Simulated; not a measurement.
# How the atoms sit in In₇GaAs₈

In₇GaAs₈ in the cubic space group F4̄3m, a = 12.108 Å. The picture shows the structure after relaxing cell and atoms with r²SCAN.

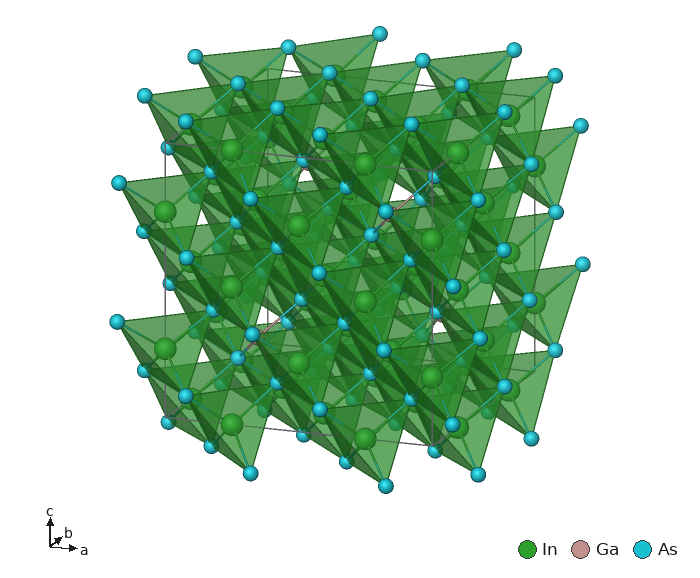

The In atoms sit inside the shaded polyhedra. Thin lines mark the conventional cell. Atoms beyond the cell are drawn where they complete the neighbours of those inside.

Around each In lie four As, at the corners of a tetrahedron, 2.62–2.66 Å away. Around each Ga lie four As, at the corners of a regular tetrahedron, 2.52 Å away. The InAs₄ tetrahedra share corners with one another. No two GaAs₄ tetrahedra have an atom in common. The bonds link all atoms into one three-dimensional net.

The conventional cell holds 4 formula units in 1775.1 Å³, which makes a density of 5.51 g/cm³. This arrangement was built for the calculation; it isn't taken from a measured crystal.

The run (cell relaxation, r2SCAN, In7GaAs8, 16 atoms, k-mesh 4×4×4, cutoff 500 eV) took 1.9 min on 4 threads of Intel Xeon at 2.50GHz (Skylake/Cascade Lake), shared host.
